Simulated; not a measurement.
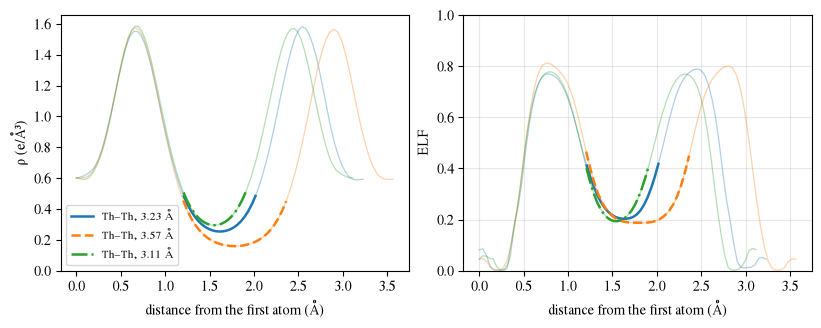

Th (distorted or defective cell). Valence pseudo-density and electron localisation function along straight lines between neighbouring atoms. Thin, pale parts lie inside the atomic spheres.

Changed on purpose from its base cell (Th vacancy, atom 1 moved a little way towards it, host rigid); not relaxed (largest force 1.3 eV/Å).

All numbers below come from an electronic-structure code, DFT PBE, scalar-relativistic, plane waves, PAW.

Core electrons are frozen (PAW), and the valence fields are smoothed inside the atomic spheres.

> What can be read from the curves?

Th–Th (3.23 Å): ρ at the midpoint is about 0.25 e/Å³; the ELF is about 0.20 at the midpoint (no shared electron pair shows on this line).
Th–Th (3.57 Å): ρ is about 0.16 e/Å³ halfway; the ELF is about 0.20 at the midpoint: no localised pair shows between them.
Th–Th (3.11 Å): ρ at the midpoint is about 0.29 e/Å³; the ELF is about 0.20 at the midpoint (no shared electron pair shows on this line).

Time and hardware: the PBE single point behind this (7 atoms in its input) needed 33 s of wall time on 4 threads of Arm Neoverse V1, with a peak memory of 1 GiB. The machine was shared with other jobs. The program was a development build.
